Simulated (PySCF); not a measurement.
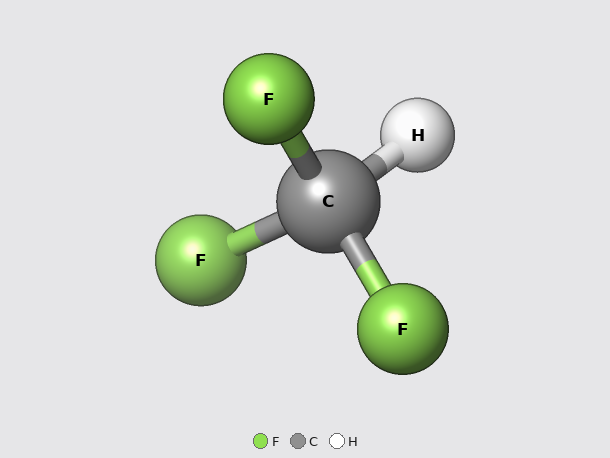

The geometry was computed by an optimisation with GFN2-xTB. No frequency run is at hand to confirm it as a minimum. Method: PBE0/def2-SVPD, gas phase (PySCF 2.14.0). Excitations: vertical, linear response.

Q: What is the dipole moment?

A: 1.61 D.

Q: What is the brightest of the 6 lowest singlets?

A: 12.22 eV.

Q: What is the lowest vertical singlet excitation?

A: 10.96 eV.

Q: What is the HOMO–LUMO gap?

A: 12.30 eV.

The TDDFT PBE0/def2-SVPD run behind this (5 atoms in its input) needed 4 s on one thread of AMD EPYC 9R14, with a peak memory of 0.4 GiB. The host was shared with other jobs.
